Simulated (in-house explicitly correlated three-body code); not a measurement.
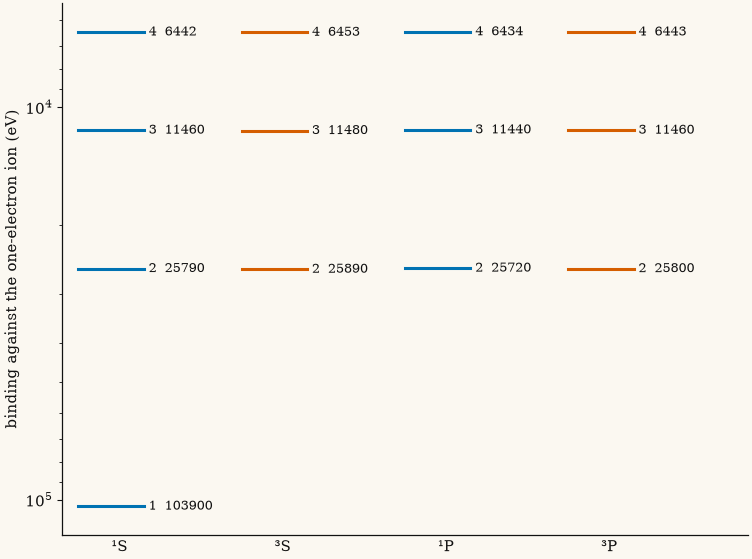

Two electrons around a point charge of unknown size. Computed variationally in 260 exponentially correlated functions with an in-house code, non-relativistic, converged to about 10⁻⁸ of the energy. The plot shows the bound S and P states that converged, by term and principal number n, on a logarithmic scale of binding.

**What is the nuclear charge?**

Z = 88 (radium). The outer electron of the excited states sees a charge of Z − 1, so they are bound by about 13.6 (Z − 1)²/n² eV. The ground state is bound by 103.9 keV. The n = 2 states drawn run, from the deepest, 2 ³S (25.89 keV), 2 ³P (25.80 keV), 2 ¹S (25.79 keV), 2 ¹P (25.72 keV). Exchange puts 2 ³S below 2 ¹S by 103.3 eV and 2 ³P below 2 ¹P by 79.5 eV. Quantum defects n − (Z − 1)/√(2 E(binding)): 2 ³S 0.006, 2 ³P 0.002, 2 ¹S 0.002, 2 ¹P −0.001.

Timing: the calculation behind this took 29 s on one thread of Intel Xeon Platinum 8488C (Sapphire Rapids). The host was shared, so the time is rough.
